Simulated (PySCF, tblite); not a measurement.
# C2H11AsBN: geometry, infrared bands and NMR shifts

Wanted: the infrared bands and NMR shifts of C2H11AsBN (`CN[B@@H-](C)[AsH3+]`), by calculation.

The runs use tblite 0.8.0 and PySCF 2.14.0, with density-fitted response routines of our own; the level of theory stands in each step. All values are computed, except where a source is named. Atoms are numbered from 0 throughout.

## Step 1: The starting structure

16 atoms, charge 0, multiplicity 1; geometry from: force field or distance geometry start.

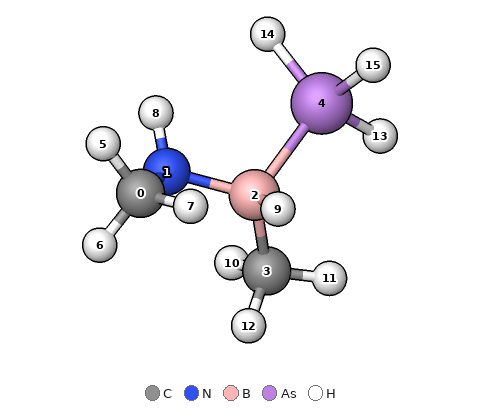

As it starts; carbon grey, nitrogen blue, boron pink, arsenic purple, hydrogen white, atoms numbered; sticks join atoms by distance.

## Step 2: Relaxing the molecule with GFN2-xTB

What the job is given:

```
{"job": {"kind": "relax", "xc": "GFN2-xTB", "basis": "xTB"}, "charge": 0, "multiplicity": 1}
C     -2.190100     0.132600     0.177000
N     -0.956600     0.103200    -0.560800
B      0.201600    -0.137400     0.423200
C      0.775800    -1.604900     0.351000
As     1.724100     1.210100     0.159300
H     -2.827200     0.976800    -0.213900
H     -2.743900    -0.806400    -0.068500
H     -2.035200     0.253900     1.270800
H     -0.816000     0.931800    -1.156800
H     -0.257600     0.050100     1.524500
H      0.952800    -1.846600    -0.711900
H      1.742800    -1.690800     0.879000
H      0.068200    -2.329800     0.830700
H      3.089300     0.464900     0.240900
H      1.555400     2.010600    -1.195300
H      1.709100     2.290800     1.306800
```

Run with:

```bash
$ OMP_NUM_THREADS=1 python probes_run.py task.json out
```

One launch serves the whole session: the jobs run in the order shown.

Output:

```text
step      E/eV     max force
  0    -444.30139    2.055
  1    -444.51188    1.240
  2    -444.75493    1.154
  3    -444.94039    1.165
  4    -445.09593    0.796
  5    -445.16597    0.709
  6    -445.22933    0.654
  7    -445.27879    0.660
  8    -445.33423    0.734
  9    -445.39555    0.679
 10    -445.46401    0.689
 11    -445.53503    0.740
 12    -445.61432    0.698
 13    -445.69510    0.748
 14    -445.75995    0.821
 15    -445.83570    0.924
 16    -445.91416    0.823
 17    -445.99561    0.764
 18    -446.07428    0.822
 19    -446.18167    0.880
 20    -446.25890    1.692
 21    -446.37323    0.984
 22    -446.43445    0.600
 23    -446.49243    0.539
 24    -446.52566    0.520
 25    -446.56509    0.490
 26    -446.59692    0.462
 27    -446.62701    0.503
 28    -446.65471    0.490
 29    -446.68195    0.463
 30    -446.71658    0.483
 31    -446.74380    0.440
 32    -446.75990    0.345
 33    -446.77189    0.341
 34    -446.78348    0.290
 35    -446.79714    0.332
 36    -446.81042    0.280
 37    -446.82145    0.272
 38    -446.82943    0.257
 39    -446.83626    0.297
 40    -446.84378    0.243
 41    -446.85055    0.151
 42    -446.85439    0.138
 43    -446.85912    0.165
 44    -446.86321    0.215
 45    -446.86755    0.215
 46    -446.87138    0.169
 47    -446.87436    0.106
 48    -446.87646    0.098
 49    -446.87812    0.101
 50    -446.87973    0.099
 51    -446.88149    0.096
 52    -446.88316    0.080
 53    -446.88454    0.094
 54    -446.88558    0.072
 55    -446.88629    0.064
 56    -446.88678    0.048
 57    -446.88713    0.039
 58    -446.88739    0.042
 59    -446.88764    0.042
 60    -446.88796    0.053
 61    -446.88846    0.057
 62    -446.88931    0.082
 63    -446.89068    0.098
 64    -446.89263    0.106
 65    -446.89487    0.122
 66    -446.89708    0.146
 67    -446.89953    0.145
 68    -446.90264    0.158
 69    -446.90619    0.182
 70    -446.90945    0.146
 71    -446.91180    0.092
 72    -446.91353    0.101
 73    -446.91474    0.125
 74    -446.91631    0.132
 75    -446.91768    0.118
 76    -446.91953    0.103
 77    -446.92066    0.118
 78    -446.92324    0.127
 79    -446.92590    0.127
 80    -446.92989    0.196
 81    -446.93466    0.196
 82    -446.94021    0.177
 83    -446.94342    0.285
 84    -446.94911    0.172
 85    -446.95299    0.092
 86    -446.95585    0.114
 87    -446.95701    0.096
 88    -446.95828    0.081
 89    -446.95933    0.077
 90    -446.96031    0.070
 91    -446.96105    0.078
 92    -446.96154    0.084
 93    -446.96199    0.046
 94    -446.96239    0.044
 95    -446.96279    0.059
 96    -446.96322    0.061
 97    -446.96384    0.055
 98    -446.96455    0.062
 99    -446.96521    0.050
100    -446.96564    0.050
101    -446.96600    0.057
102    -446.96634    0.064
103    -446.96681    0.066
104    -446.96729    0.054
105    -446.96774    0.040
106    -446.96797    0.043
107    -446.96856    0.059
108    -446.96951    0.080
109    -446.96984    0.105
110    -446.97113    0.122
111    -446.97169    0.068
112    -446.97211    0.039
113    -446.97244    0.041
114    -446.97282    0.047
115    -446.97319    0.048
116    -446.97351    0.048
117    -446.97392    0.062
118    -446.97441    0.060
119    -446.97497    0.053
120    -446.97562    0.071
121    -446.97653    0.097
122    -446.97769    0.134
123    -446.97901    0.124
124    -446.98048    0.068
125    -446.98147    0.098
126    -446.98197    0.137
127    -446.98319    0.105
128    -446.98393    0.078
129    -446.98477    0.065
130    -446.98544    0.021
131    -446.98565    0.072
132    -446.98586    0.026
133    -446.98594    0.016
134    -446.98600    0.024
135    -446.98608    0.027
136    -446.98614    0.020
137    -446.98617    0.011
138    -446.98619    0.011
139    -446.98622    0.011
140    -446.98624    0.011
141    -446.98626    0.012
142    -446.98629    0.011
143    -446.98632    0.012
144    -446.98636    0.014
145    -446.98641    0.020
146    -446.98646    0.019
147    -446.98650    0.014
148    -446.98654    0.013
149    -446.98658    0.015
150    -446.98664    0.026
151    -446.98671    0.032
152    -446.98682    0.030
153    -446.98693    0.024
154    -446.98701    0.016
155    -446.98705    0.011
156    -446.98707    0.010
157    -446.98709    0.008
```

The steps of the relaxation: (not every step is listed)

| step | energy from step 0 (eV) | largest force (eV/Å) |
| --- | --- | --- |
| 0 | 0.0000 | 2.0552 |
| 1 | -0.2105 | 1.2396 |
| 2 | -0.4535 | 1.1544 |
| 3 | -0.6390 | 1.1651 |
| 4 | -0.7945 | 0.7959 |
| 5 | -0.8646 | 0.7092 |
| 6 | -0.9279 | 0.6537 |
| 7 | -0.9774 | 0.6604 |
| 8 | -1.0328 | 0.7339 |
| 22 | -2.1331 | 0.5999 |
| 36 | -2.5090 | 0.2800 |
| 50 | -2.5783 | 0.0994 |
| 64 | -2.5912 | 0.1057 |
| 78 | -2.6218 | 0.1274 |
| 92 | -2.6601 | 0.0838 |
| 106 | -2.6666 | 0.0427 |
| 120 | -2.6742 | 0.0706 |
| 134 | -2.6846 | 0.0244 |
| 148 | -2.6851 | 0.0127 |
| 152 | -2.6854 | 0.0295 |
| 153 | -2.6855 | 0.0244 |
| 154 | -2.6856 | 0.0162 |
| 155 | -2.6857 | 0.0108 |
| 156 | -2.6857 | 0.0105 |
| 157 | -2.6857 | 0.0078 |

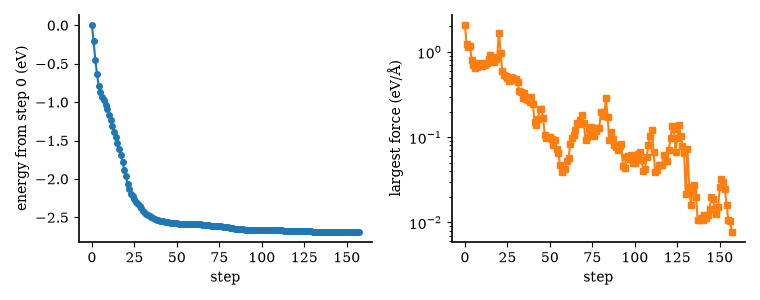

Energy and largest force along the relaxation.

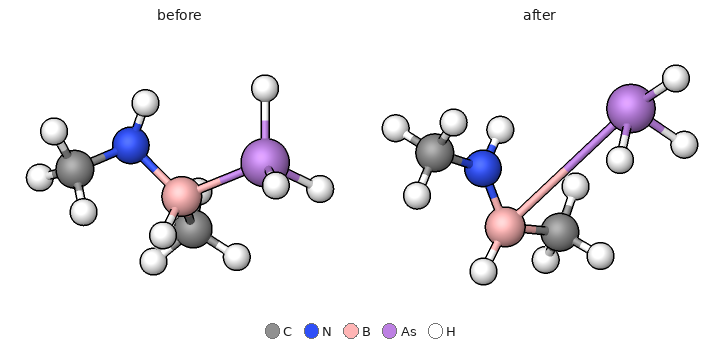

The geometry before (left) and after (right).

Close pairs (by a distance rule), those that changed most:

| bond | before (Å) | after (Å) | change (Å) |
| --- | --- | --- | --- |
| B2–As4 | 2.050 | 3.799 | +1.749 |
| N1–B2 | 1.539 | 1.379 | -0.160 |
| As4–H15 | 1.576 | 1.491 | -0.085 |
| As4–H14 | 1.582 | 1.498 | -0.085 |
| As4–H13 | 1.557 | 1.491 | -0.066 |
| B2–H9 | 1.208 | 1.174 | -0.034 |
| C0–H5 | 1.128 | 1.095 | -0.033 |
| C3–H12 | 1.121 | 1.088 | -0.032 |

The next job starts from the end point, and lists it.

## Step 3: Harmonic vibrations with GFN2-xTB

What the job is given:

```
{"job": {"kind": "ir", "xc": "GFN2-xTB", "basis": "xTB"}, "charge": 0, "multiplicity": 1}
C     -2.312843     0.529814     0.178426
N     -1.093815    -0.225373     0.009972
B     -0.438781    -1.013540     0.932850
C      0.914375    -1.727094     0.520325
As     1.745363     1.571216    -0.793205
H     -2.136340     1.595705     0.002007
H     -3.084539     0.189540    -0.518612
H     -2.678932     0.400717     1.194710
H     -0.724911    -0.145140    -0.930444
H     -0.895331    -1.129744     2.007967
H      1.214404    -1.498879    -0.504995
H      1.727844    -1.416928     1.176399
H      0.845541    -2.809527     0.611556
H      3.042516     0.953249    -0.393108
H      2.432209     2.899405    -0.878755
H      1.435641     1.835523     0.640978
```

Output:

```text
mode    cm-1     km/mol
  1     -10.4      0.19
  2      39.3      2.02
  3      43.6      1.26
  4      93.1      0.49
  5     101.0      4.03
  6     113.1      2.34
  7     137.2      0.25
  8     175.2      0.18
  9     199.7      0.69
 10     253.2      0.16
 11     442.9      2.61
 12     608.1     95.32
 13     778.8     44.39
 14     803.1      3.09
 15     880.5     95.08
 16     976.9     25.04
 17     992.7      0.56
 18    1003.4    234.37
 19    1032.4     89.00
 20    1037.9     90.41
 21    1099.4     11.21
 22    1111.3      0.81
 23    1132.2     64.02
 24    1296.0     23.96
 25    1385.7     20.35
 26    1411.0      5.40
 27    1473.4     87.89
 28    1480.5      6.12
 29    1485.5      1.65
 30    1496.2     25.85
 31    1515.2     75.31
 32    1958.0    769.74
 33    1996.0    778.04
 34    2005.8    460.45
 35    2603.3    165.29
 36    2930.5     50.31
 37    2954.3     56.25
 38    2965.6     95.59
 39    2997.9     54.20
 40    3023.0     31.37
 41    3036.5     21.01
 42    3371.8     15.49
```

Which atoms move in the most intense modes:

| cm⁻¹ | km/mol | atoms |
| --- | --- | --- |
| 608 | 95.3 | H8 35 %, H9 19 %, N1 12 % |
| 880 | 95.1 | B2 25 %, H9 21 %, H12 18 %, H11 18 % |
| 1003 | 234.4 | H15 37 %, H13 31 %, H14 29 % |
| 1958 | 769.7 | H14 97 % |
| 1996 | 778.0 | H13 76 %, H15 23 % |
| 2006 | 460.4 | H15 76 %, H13 22 % |
| 2603 | 165.3 | H9 92 % |
| 2966 | 95.6 | H10 92 % |

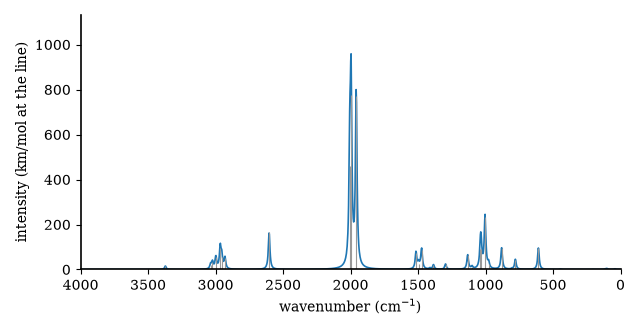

The infrared spectrum from these modes, unscaled. Lines are broadened to a width of 14 cm⁻¹ (Lorentzian).

The optimised geometry no longer has the bonds of the starting formula, so what follows describes that rearranged structure.

## Step 4: NMR shieldings: PBE0/pcSseg-1

Same as in step 3 but for these lines:

```diff
@@ -1,2 +1,2 @@
-{"job": {"kind": "ir", "xc": "GFN2-xTB", "basis": "xTB"}, "charge": 0, "multiplicity": 1}
+{"job": {"kind": "nmr", "xc": "PBE0", "basis": "pcSseg-1"}, "charge": 0, "multiplicity": 1}
 C     -2.312843     0.529814     0.178426
```

Method: GIAO PBE0/pcSseg-1 NMR shielding, non-relativistic, gas phase.

Output:

```text
coarse grid: 55184 points
cycle   1  E = -2397.5392967665  dE = -7.342e-01  |g| = 7.694e-01  |ddm| = 3.216e+00
cycle   2  E = -2397.5398675114  dE = -5.707e-04  |g| = 6.115e-01  |ddm| = 7.601e-01
cycle   3  E = -2397.5931046329  dE = -5.324e-02  |g| = 1.106e-01  |ddm| = 4.723e-01
cycle   4  E = -2397.5953549894  dE = -2.250e-03  |g| = 4.190e-02  |ddm| = 9.891e-02
cycle   5  E = -2397.5956940854  dE = -3.391e-04  |g| = 7.682e-03  |ddm| = 2.685e-02
cycle   6  E = -2397.5957082143  dE = -1.413e-05  |g| = 1.432e-03  |ddm| = 7.692e-03
cycle   7  E = -2397.5957087077  dE = -4.934e-07  |g| = 3.661e-04  |ddm| = 1.361e-03
final grid: 116784 points
cycle   8  E = -2397.5957087989  dE = -2.249e-08  |g| = 4.228e-04  |ddm| = 1.180e-03
cycle   9  E = -2397.5957087796  dE =  1.935e-08  |g| = 5.298e-04  |ddm| = 7.770e-04
cycle  10  E = -2397.5957088404  dE = -6.089e-08  |g| = 6.172e-05  |ddm| = 3.940e-04
cycle  11  E = -2397.5957088413  dE = -8.240e-10  |g| = 1.049e-05  |ddm| = 4.566e-05
converged SCF energy = -2397.5957088413

GIAO shielding tensors (ppm)
atom      isotropic    diamagn.    paramagn.     s11        s22        s33       span
  0 C      148.917     242.462     -93.545    129.682    131.171    185.897     56.214
  1 N      128.913     323.841    -194.928     22.687    165.136    198.915    176.228
  2 B       60.595     196.636    -136.042     21.277     48.015    112.491     91.214
  3 C      179.364     254.036     -74.673    169.010    179.897    189.184     20.174
  4 As    1965.852    2877.604    -911.752   1878.769   1985.078   2033.709    154.941
  5 H       28.624      29.020      -0.396     23.580     28.227     34.065     10.485
  6 H       28.620      27.175       1.445     24.020     26.424     35.417     11.397
  7 H       28.559      28.433       0.125     25.295     27.134     33.247      7.951
  8 H       27.294      35.454      -8.159     22.787     28.316     30.780      7.992
  9 H       26.802      31.919      -5.117     25.352     27.068     27.987      2.635
 10 H       31.569      34.235      -2.665     27.920     31.380     35.408      7.489
 11 H       31.428      32.253      -0.825     27.170     30.922     36.192      9.021
 12 H       31.257      30.171       1.086     27.561     27.860     38.351     10.790
 13 H       29.674      30.183      -0.510     21.972     25.143     41.907     19.935
 14 H       29.639      28.852       0.787     22.253     23.235     43.429     21.176
 15 H       29.865      31.394      -1.529     22.837     25.420     41.339     18.503
```

Wall time 37 s (1 thread of Arm Neoverse N1, shared host); peak memory 0.81 GiB.

The references, computed at this level on geometries of the same kind, shield at (ppm): ¹H TMS 31.72, ¹³C TMS 186.9, ¹⁵N NH3 267.7, ¹¹B BF3·OEt2 100.1, ⁷⁵As AsH3 1989. Their shielding less the atom's gives the shift. The references are single molecules in the gas phase, so shifts against H2O, NH3, PH3, H3PO4 or CFCl3 are not on the usual liquid scales and can be off by tens of ppm. Shifts against hydride references such as AlH4− lie on their own scale. Each atom is listed at this fixed geometry, with no averaging over motion; a spectrum would average atoms that exchange fast.

| atoms | σ (ppm) | δ (ppm) |
| --- | --- | --- |
| C0 | 148.9 | 38.0 |
| C3 | 179.4 | 7.6 |
| H9 | 26.80 | 4.91 |
| H8 | 27.29 | 4.42 |
| H7 | 28.56 | 3.16 |
| H6 | 28.62 | 3.10 |
| H5 | 28.62 | 3.09 |
| H14 | 29.64 | 2.08 |
| H13 | 29.67 | 2.04 |
| H15 | 29.87 | 1.85 |
| H12 | 31.26 | 0.46 |
| H11 | 31.43 | 0.29 |
| H10 | 31.57 | 0.15 |
| N1 | 128.9 | 138.8 |
| B2 | 60.6 | 39.5 |
| As4 | 1966 | 23 |

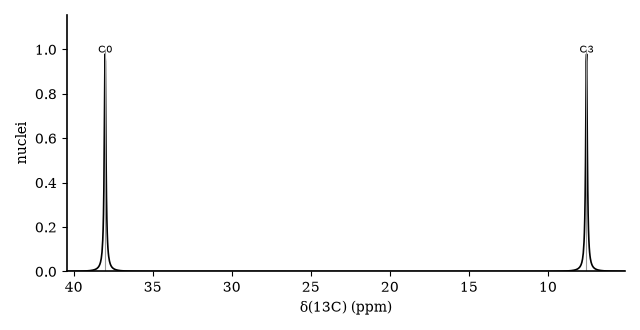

¹³C lines at the computed shifts, without couplings. Lines are broadened to a width of 0.12 ppm (Lorentzian).

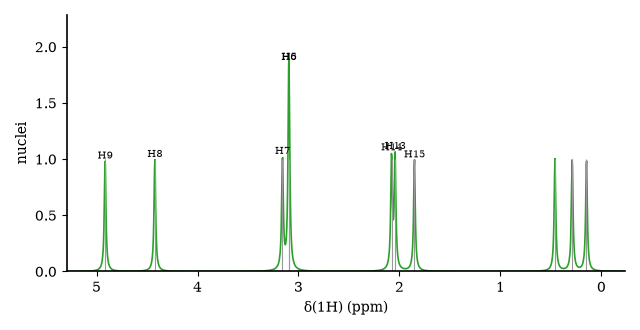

¹H lines at the computed shifts, without couplings. Lines are broadened to a width of 0.02 ppm (Lorentzian).

The run also stored atomic charges by several schemes (e):

| atoms | Mulliken | IAO | Hirshfeld | ESP fit |
| --- | --- | --- | --- | --- |
| C0 | -0.09 | -0.30 | -0.06 | -0.36 |
| N1 | -0.52 | -0.35 | -0.16 | -0.18 |
| B2 | 0.27 | 0.11 | 0.12 | 0.29 |
| C3 | -0.54 | -0.57 | -0.20 | -0.67 |
| As4 | -0.18 | 0.06 | 0.11 | -0.10 |

Mulliken charges:

C0 -0.09; N1 -0.52; B2 0.27; C3 -0.54; As4 -0.18; H5 0.11; H6 0.11; H7 0.12; H8 0.20; H9 -0.01; H10 0.10; H11 0.12; H12 0.13; H13 0.06; H14 0.05; H15 0.06

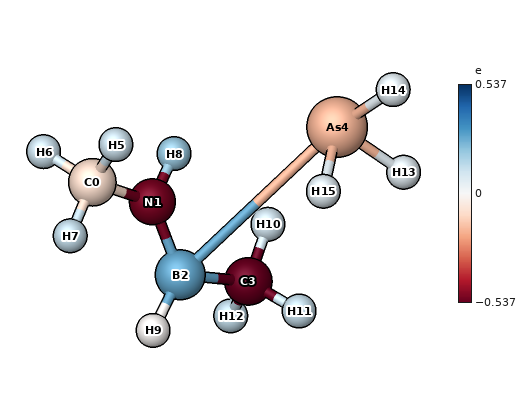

Mulliken charges, as colours on the atoms.

Mayer bond orders: C0–N1 0.97, N1–B2 1.36, B2–C3 1.01, B2–As4 0.00.

## Step 5: Results

| quantity | value |
| --- | --- |
| strongest single infrared mode (GFN2-xTB) | 1996 cm⁻¹, 778 km/mol |
| zero-point energy (GFN2-xTB) | 77.8 kcal/mol |
| ¹³C shifts against TMS (PBE0/pcSseg-1) | 38.0, 7.6 ppm |
| ¹H shifts against TMS (PBE0/pcSseg-1) | 4.91, 4.42, 3.16, 3.10, 3.09, 2.08, 2.04, 1.85, 0.46, 0.29, 0.15 ppm |
| ¹⁵N shifts against NH3 (PBE0/pcSseg-1) | 138.8 ppm |
| ¹¹B shifts against BF3·OEt2 (PBE0/pcSseg-1) | 39.5 ppm |
| ⁷⁵As shifts against AsH3 (PBE0/pcSseg-1) | 23 ppm |

In words: Over 157 steps the energy fell by 2.686 eV; of the close pairs, B2–As4 changed most, 2.050 to 3.799 Å. The lowest mode is slightly imaginary (10i cm⁻¹), a soft motion within the noise of the Hessian, so the minimum is not strictly shown. The strongest single mode, at 1996 cm⁻¹, moves mainly H13. GFN2-xTB is a fitted tight-binding method: band positions and strengths are rough. Its intensities can rank the bands wrongly. The structure rearranged or came apart on optimisation; the results belong to the end geometry, not to the formula as drawn. Shifts at one fixed geometry are not the observed spectrum, which averages over the motion. At PBE0/pcSseg-1: The widest tensor belongs to N1: span 176 ppm, with a paramagnetic part of -195 ppm. Spin-orbit coupling is left out, which matters for shieldings and couplings at and beside the heavy atoms.
